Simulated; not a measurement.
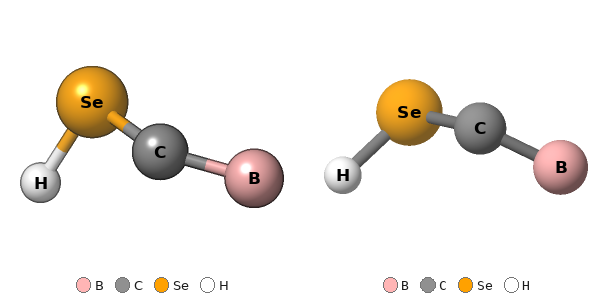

The same structure drawn twice, from different directions.

Which formula does it have?

Answer. CHBSe, 4 atoms: 1 carbon, 1 hydrogen, 1 boron and 1 selenium.

Give the symmetry (Schoenflies symbol).

Answer. C1.

How many bonds of each kind are drawn?

Answer. 1 C–B, 1 C–Se, 1 Se–H. Sticks follow a distance rule.

How many atoms are distinct by symmetry?

Answer. 4: 1 B, 1 C, 1 Se, 1 H.

More results for the same structure follow; atom numbers are the same in all pictures, views and colours differ. The geometry was computed by an optimisation with PBE0-D4/def2-TZVP. No frequency run is at hand to confirm it as a minimum.

## Dipole moment

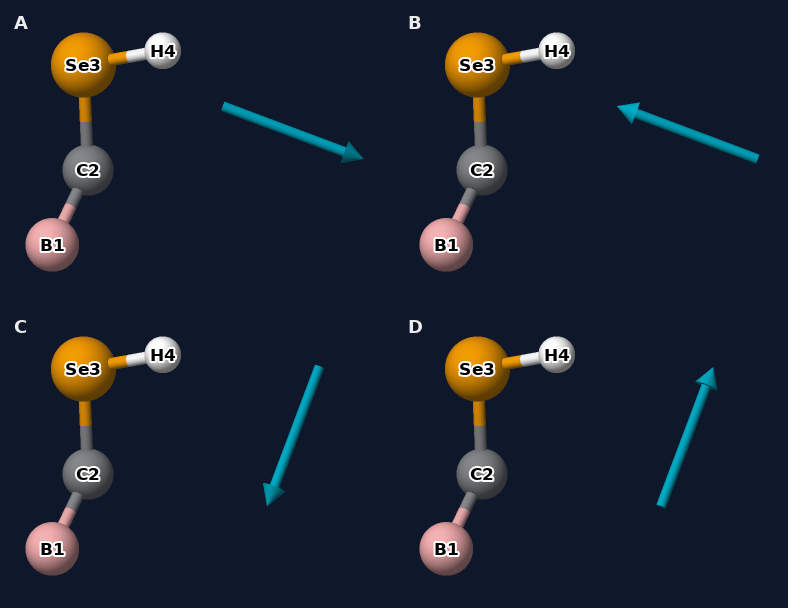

The same molecule four times, each with an arrow. No frequency run is at hand to confirm it as a minimum. Method: RKS PBE0-D4/def2-TZVP.

Which arrow points along the dipole moment, from the negative to the positive end?

Answer. D. The dipole moment is 3.24 D; it points from the side of B1 to the side of H4 (the outermost atoms at the two ends).

## Electronic properties

No frequency run is at hand to confirm it as a minimum. Level of theory: RKS PBE0-D4/def2-TZVPP.

Give the HOMO energy (Kohn–Sham orbital) at this level.

Answer. −6.51 eV.

Estimate the LUMO energy (Kohn–Sham orbital).

Answer. −4.24 eV.

## Charges

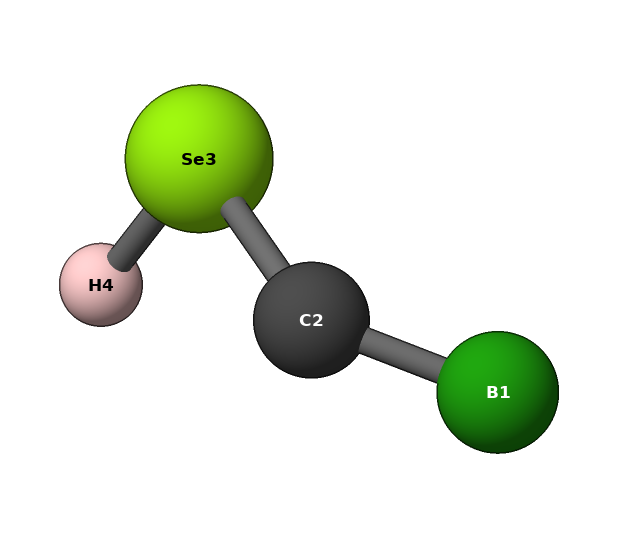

The questions are on Mulliken charges. No frequency run is at hand to confirm it as a minimum. Level of theory: RKS PBE0-D4/def2-TZVP.

Which atom carries the highest charge (most positive or least negative)?

Answer. Se3 (0.19 e).

And the lowest?

Answer. C2 (−0.20 e).

Give the Mulliken charges atom by atom.

```json
{"atom": "B1", "value (e)": "−0.11"}
{"atom": "C2", "value (e)": "−0.20"}
{"atom": "Se3", "value (e)": "0.19"}
{"atom": "H4", "value (e)": "0.12"}
```

Mulliken values depend strongly on the basis set and can even reverse the polarity of a bond.

Wall times with 4 atoms in the input: PBE0-D4/def2-TZVPP, 1.7 s; PBE0-D4/def2-TZVP, 20 s. They ran on 2 threads of Arm Neoverse V1. Launch command: `dft run in.yaml --threads 2 --pin off --events-out ev --progress --plain --max-ram 4352MiB`. This isn't a like-for-like benchmark. The hosts were shared with other jobs. The program was a development build.
